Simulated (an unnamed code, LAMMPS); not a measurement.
# A ladder of settings on liquid Al2O3 at 2400 K (105 atoms), part 4 of 4

One fixed geometry of liquid Al2O3 at 2400 K (105 atoms) is solved on a ladder of settings. A setting counts as converged where the r.m.s. difference of forces stays under 1 % of the r.m.s. force.

unnamed code; Kohn-Sham DFT, PBE, PAW (set soft_2), plane waves.

The cell: 42 Al and 63 O. The network of bonds at the start is that of the classical potential that made the cell. Sampling is at Γ alone, for a cell whose shortest periodic width is 11 Å.

So far. Step 9 (Functional HSE06): Forces differ from the reference by 162 meV/Å r.m.s., 5.9 % of their size; the pressure by -5.6 GPa and the gap by +1.3 eV. It took 4.5 min and 19 cycles; the reference's time can't be set against it, since the two runs asked for unlike analyses. Step 10 (A run with a doubtful setting): The change made on purpose: scf.mixing.algorithm = "broyden", scf.mixing.beta = 1.0, scf.mixing.ndim = 1 and scf.mixing.preconditioner = "none".

## Step 12: What the reference run shows

The comparisons rest on this run, so its electronic structure is set out here.

Neighbours are counted within 2.49 Å (O-Al).

Length of the force by element and coordination:

```csv
element,coordination,atoms,mean length of the force (eV/Å),spread,least,most
Al,all,42,4.53,2.34,0.600,9.80
Al,3,1,7.82,0,7.82,7.82
Al,4,25,4.49,2.17,0.600,9.80
Al,5,15,4.43,2.59,1.31,9.62
Al,6,1,3.80,0,3.80,3.80
O,all,63,3.74,2.47,0.414,12.8
O,2,13,3.61,3.21,0.745,12.4
O,3,42,3.80,2.03,0.996,12.8
O,4,8,3.64,3.13,0.414,10.4
```

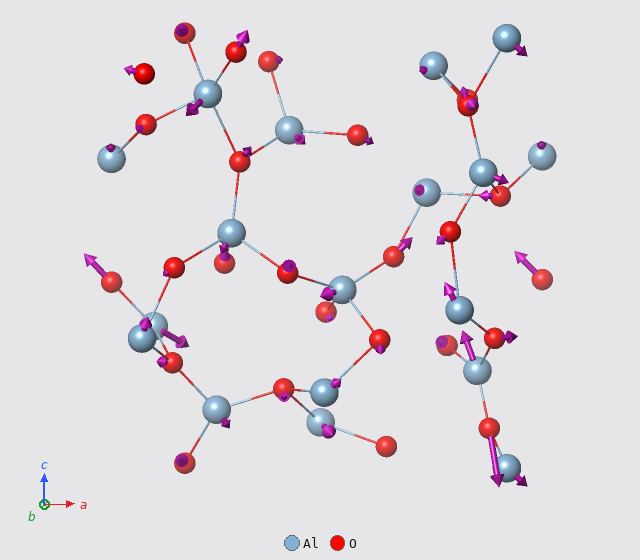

Forces as arrows; the longest in the cell is 12.8 eV/Å. Drawn is a slice 4 Å thick, seen along the normal of the ac plane. Bonds to atoms that aren't drawn are left out.

Löwdin charges by element and coordination (they lack the spilled electrons, 0.042 e an atom on average):

```csv
element,coordination,atoms,mean charge (e),spread,least,most
Al,all,42,1.34,0.0409,1.27,1.49
Al,3,1,1.49,0,1.49,1.49
Al,4,25,1.34,0.0294,1.28,1.39
Al,5,15,1.33,0.0398,1.27,1.42
Al,6,1,1.29,0,1.29,1.29
O,all,63,-0.824,0.0303,-0.886,-0.726
O,2,13,-0.838,0.0343,-0.886,-0.789
O,3,42,-0.826,0.0255,-0.877,-0.726
O,4,8,-0.795,0.0282,-0.848,-0.757
```

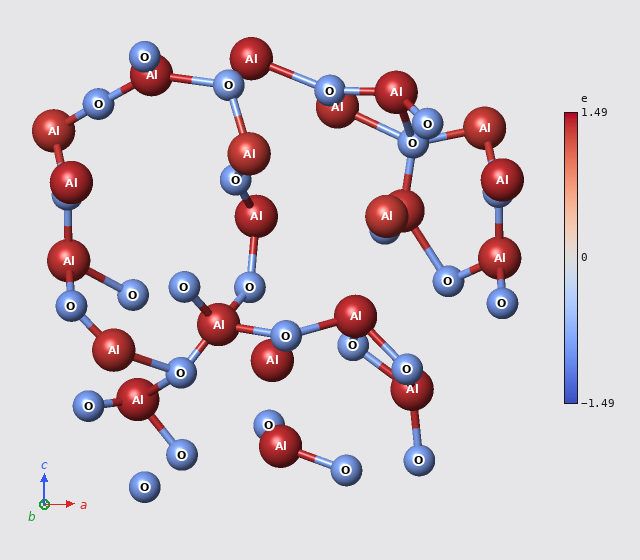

Atoms coloured by Löwdin charge. Drawn is a slice 4 Å thick, seen along the normal of the ac plane. Bonds to atoms that aren't drawn are left out.

States in the cell by windows of 1 eV, zero at the Fermi level; the larger projections on atomic orbitals stand beside the total:

```csv
from (eV),to (eV),total,O p,Al p,Al s
-10,-9,4.1,3.1,0.3,0.6
-9,-8,20.8,15.5,1.8,2.9
-8,-7,35.7,27.2,3.6,3.9
-7,-6,49.6,39.4,6.1,2.7
-6,-5,58.0,48.6,6.4,1.5
-5,-4,62.5,55.2,4.8,0.9
-4,-3,60.1,54.9,3.2,0.5
-3,-2,51.3,47.9,1.9,0.3
-2,-1,33.0,31.2,1.0,0.2
-1,0,2.8,2.7,0.1,0.0
0,1,2.0,0.2,0.2,1.1
1,2,1.3,0.3,0.4,0.3
2,3,10.3,2.2,3.6,2.6
3,4,17.8,3.6,7.0,4.1
4,5,24.8,4.2,11.0,5.6
```

Between -23 and -10 eV lie 126 more states.

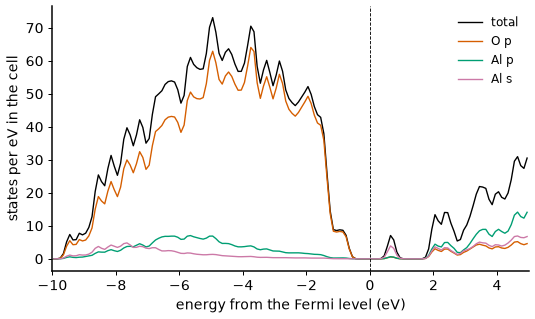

Total and projected density of states, with the broadening of the input.

The levels nearest the highest filled one (over half full), pooled over k-points and spins:

```csv
level less the highest filled one (eV),occupation
-0.686,2.00
-0.654,2.00
-0.592,2.00
-0.471,2.00
-0.224,1.99
0,1.96
1.47,0.074
2.80,0
2.90,0
3.15,0
3.21,0
3.42,0
```

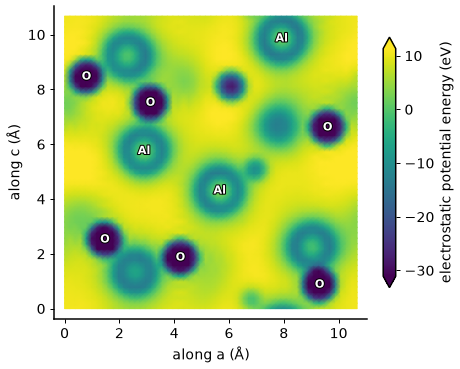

Electrostatic potential energy in the ac plane at fractional y = 0.229, with atoms of Al and O within 0.2 Å of it. With pseudopotentials it is smooth inside the atoms' cores, unlike the true potential.

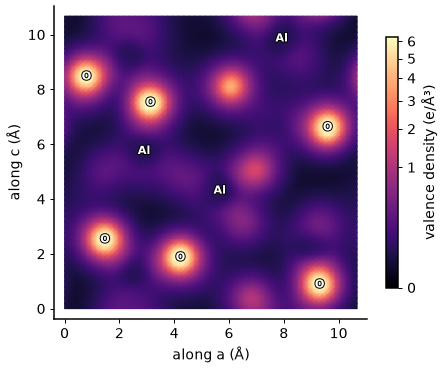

Valence density in the ac plane at fractional y = 0.229, with atoms of Al and O within 0.2 Å of it. It is the smooth field of the valence electrons, not physical close to the nuclei. The colour scale is stretched toward low values.

Mean Löwdin charges: Al +1.34, O -0.82 e (they miss 0.88 % of the electrons, so they add up to more than the cell's charge). The largest share in the top eV of filled states is O p (96 % of the projected weight), and in the lowest eV of empty states Al s (57 % of the projected weight).

## Step 13: Structure statistics

These statistics describe the geometry on which the runs were made.

Density 2.92 g/cm³, 11.59 Å³ an atom.

g(r), total and by pair (bins of 0.2 Å):

```csv
r (Å),total,O-O,O-Al,Al-Al
1.40,0.08,0.00,0.17,0.00
1.60,1.04,0.00,2.16,0.00
1.80,2.17,0.00,4.50,0.00
2.00,0.91,0.00,1.90,0.00
2.20,0.36,0.00,0.75,0.00
2.40,0.52,0.95,0.36,0.00
2.60,0.97,1.78,0.30,1.12
2.80,1.20,2.12,0.42,1.45
3.00,1.21,2.12,0.44,1.49
3.20,1.25,1.65,0.71,1.93
3.40,0.89,0.74,0.78,1.58
3.60,0.97,0.62,1.04,1.57
3.80,0.97,0.75,1.26,0.58
4.00,1.01,0.62,1.43,0.65
4.20,0.89,0.50,1.25,0.68
4.40,1.12,0.75,1.45,0.96
4.60,1.00,0.78,1.25,0.72
4.80,0.93,1.03,0.91,0.81
5.00,1.08,1.36,0.94,0.85
5.20,1.00,1.37,0.61,1.31
```

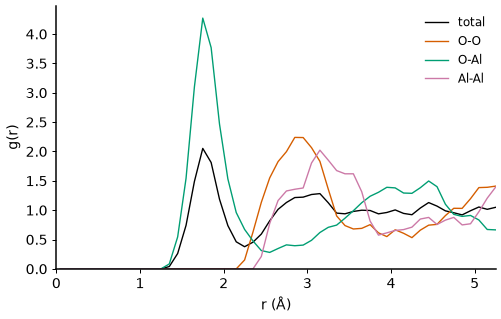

Pair distribution functions, lightly smoothed.

Bonds by pair of elements; cutoffs follow the first minimum of g(r), held within bounds set by covalent radii, and pairs that aren't listed don't count as bonded:

```csv
pair A-B,cutoff (Å),bonds,mean length (Å),spread (Å),shortest (Å),B about A,A about B
O-Al,2.49,184,1.88,0.217,1.48,2.92,4.38
```

How many atoms have how many bonded neighbours:

```csv
element,mean,2,3,4,5,6
Al,4.38,0,1,25,15,1
O,2.92,13,42,8,0,0
```

Oxygen atoms by the number of network formers (Si, P, Ge, B, Al, As, Ga) bound to them:

```csv
network formers bound to O,O atoms,per cent
0,0,0
1,0,0
2,13,20.6
3,42,66.7
4,8,12.7
```

Network units: each former by its oxygen neighbours and how many of them bridge to another former:

```csv
former,O neighbours,bridging O,atoms
Al,3,3,1
Al,4,4,25
Al,5,5,15
Al,6,6,1
```

Rings of the network by King's shortest-path rule, up to 12 atoms, one path for each pair of neighbours; H, halogens, alkali and alkaline-earth atoms are left out, and the last column divides by all other atoms, bonded or not:

```csv
ring size (atoms),rings,per network atom
4,27,0.257
6,48,0.457
8,86,0.819
10,41,0.39
12,1,0.01
```

For some of the pairs, g(r) has its first main peak near 2.9 Å (O-O), 1.8 Å (O-Al) and 3.2 Å (Al-Al). With the cutoffs above, 60 % of Al atoms have 4 and 67 % of O atoms have 3 bonded neighbours. 21 % of the oxygens bridge two formers (Al) and 0 % are non-bridging; 67 % join three; 13 % join four. The commonest Al unit has 4 oxygens, 4 of them shared with other formers (25 of 42 atoms). Rings of 8 atoms are the most common (42 % of those counted); sizes run from 4 to 12, where the search stops.

A closer look about O71, which has 4 bonded neighbours where the commonest count for O is 3: 13 atoms, nearest first, numbered in the order of the input, with positions taken from that point.

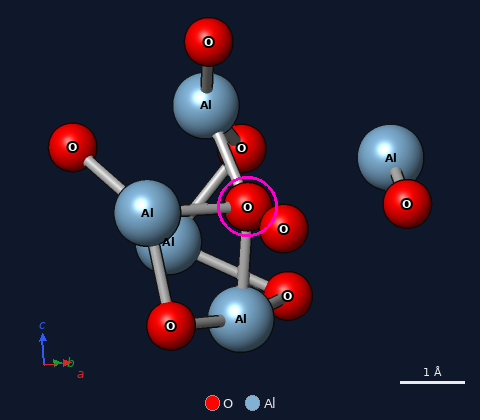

The atoms of the table, within 3.0 Å (arrows a, b, c point along x, y, z); some may hide others; the central atom is ringed.

```csv
atom,x,y,z,distance (Å),bonds,Löwdin charge (e),Fx,Fy,Fz (eV/Å)
O71,0.00,0.00,0.00,0.00,4,-0.76,-1.00,0.64,1.20
Al35,-0.81,0.27,1.61,1.82,5,1.27,-0.80,0.50,3.07
Al37,-0.43,0.34,-1.76,1.84,5,1.30,0.72,1.33,-3.68
Al8,-0.87,-1.66,0.00,1.88,4,1.35,1.63,-2.65,-1.30
O92,-0.67,-1.44,-1.79,2.39,3,-0.80,-1.00,-2.85,-0.25
Al25,1.73,1.55,0.64,2.41,4,1.38,-4.08,-1.38,3.76
O87,-1.20,2.00,0.89,2.50,3,-0.83,-1.89,-2.76,-0.36
O99,2.62,0.43,-0.08,2.66,3,-0.83,2.98,-0.88,-1.09
O102,1.77,-2.01,-0.34,2.70,2,-0.88,-9.74,-7.66,0.81
O66,0.07,-1.09,2.62,2.84,3,-0.83,-3.74,3.20,-2.40
Al6,-2.36,1.58,-0.51,2.89,5,1.30,4.89,7.61,-3.28
O46,-2.31,-1.38,1.08,2.89,4,-0.77,0.02,0.18,0.37
O48,-0.81,2.54,-1.46,3.04,3,-0.81,-1.35,-3.32,1.34
```

The column of bonds counts only the pairs O-Al within 2.49 Å; other neighbours, such as metal atoms beside each other in a compound, aren't counted, and periodic images can show an atom twice.

## Step 14: Outcome

| Quantity | Value |
| --- | --- |
| free energy per atom | -556.3359 eV/atom |
| pressure | 5.724 GPa |
| r.m.s. force component | 2.735 eV/Å |
| gap (highest filled to lowest empty level) | 1.466 eV |
| wall time of the 8 DFT runs | 11 min |

**Reading.** Tightening the reference moves its forces by 0.028 % with a cutoff of 600 eV, within the tolerance. No finished run tests a denser k-mesh on its own, so convergence there is open, and in a cell without a clear gap sampling can be the largest error. Of the other numerical variants, support functions low (0.038 %) and support functions medium (0.038 %) stay within 1 % of the reference. Among the changes of functional, dispersion, potentials or spin set against this reference, functional LDA moves the forces most, by 169 meV/Å r.m.s. (6.2 %). At 105 atoms the fastest of the runs at a preset level, support functions low, takes roughly 6.9 times the time of plane waves (whose run also made extra analyses, so the like-for-like ratio is larger), in 13 SCF cycles against 10. Differences between support functions and plane waves include what basis error the plane-wave run still has. The gap changes by +1.32 eV with HSE06.

The highest filled and lowest empty levels lie 1.47 eV apart (at Γ alone), but 2 levels are partly filled, by over 2 %, under the smearing. With the cutoffs above, 60 % of Al atoms have 4 and 67 % of O atoms have 3 bonded neighbours. 21 % of the oxygens bridge two formers (Al) and 0 % are non-bridging; 67 % join three; 13 % join four.

What to keep in mind: The force components of 2.7 eV/Å r.m.s. hold both thermal displacement and the mismatch between the potential that made the cell and DFT. The stress is far from hydrostatic: its diagonal is 5.1, 8.3, 3.7 GPa, compression counted positive. The pressure of 5.7 GPa is that of one thermal frame, in which the classical model's bond lengths enter as well as the volume, without the kinetic term.

Wall times in the study that this comes from, which may hold more runs than are used here (Al2O3, 105 atoms), on shared hosts:

| program | run | level | k-mesh | cutoff | hardware | wall time |
| --- | --- | --- | --- | --- | --- | --- |
| unnamed code | SCF and DOS | PBE | 1×1×1 | 420 eV | 4 threads of Arm Neoverse V2 | 19 s |
| unnamed code | SCF and DOS | PBE, low-accuracy support functions | 1×1×1 | 420 eV | 4 threads of Arm Neoverse V2 | 2.2 min |
| unnamed code | SCF and DOS | LDA | 1×1×1 | 420 eV | 4 threads of Arm Neoverse V2 | 17 s |
| unnamed code | SCF and DOS | BLYP | 1×1×1 | 420 eV | 4 threads of Arm Neoverse V2 | 18 s |
| unnamed code | SCF and DOS | PBE | 1×1×1 | 600 eV | 4 threads of Arm Neoverse V2 | 26 s |
| unnamed code | SCF and DOS | PBE, medium-accuracy support functions | 1×1×1 | 464 eV | 4 threads of Arm Neoverse V2 | 2.3 min |
| unnamed code | SCF and DOS | HSE06 | 1×1×1 | 420 eV | 4 threads of Arm Neoverse V2 | 4.5 min |

[Logs are printed without paths, hosts, clocks, repeated set-up lines and the standing remarks that a program may print on its own settings, such as how far it seeks lower states.]

[Hosts, paths, dates, database ids (printed as entryN), source tags and the programs' standing remarks are cut or masked in the printed files.]
